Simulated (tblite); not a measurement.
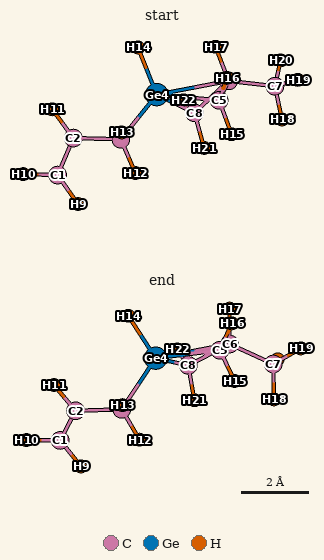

The structure of C$_{7}$H$_{14}$Ge before (top) and after (bottom) a relaxation, at one scale.

Style: ball-and-stick. Shown from a free direction.

Computed with GFN2-xTB geometry optimisation, gas phase in tblite. 

**Describe what moved and what it gained.**

Over 107 geometry steps the energy falls by 143.3 kJ/mol. The atom that moves furthest after the best rigid fit is an H atom (1.06 Å). Largest moves by element: H 1.06 Å, C 0.47 Å, Ge 0.20 Å. Some distances before and after: C–Ge 2.375 → 2.513 Å, C–Ge 1.932 → 2.018 Å, C–Ge 1.910 → 1.995 Å, C–Ge 1.954 → 1.999 Å. Among the angles between lasting bonds that change: C–C–C 87.7° → 101.7°, Ge–C–H 110.1° → 121.9°, C–C–C 115.8° → 124.5°. Among other motions, torsion angles change about C–C by about 30°.

The GFN2-xTB geometry optimisation behind this (22 atoms in its input) took 1.6 s of wall time on one thread of Arm Neoverse N1, with a peak memory of 0.18 GiB. The host was shared, so the time is rough.
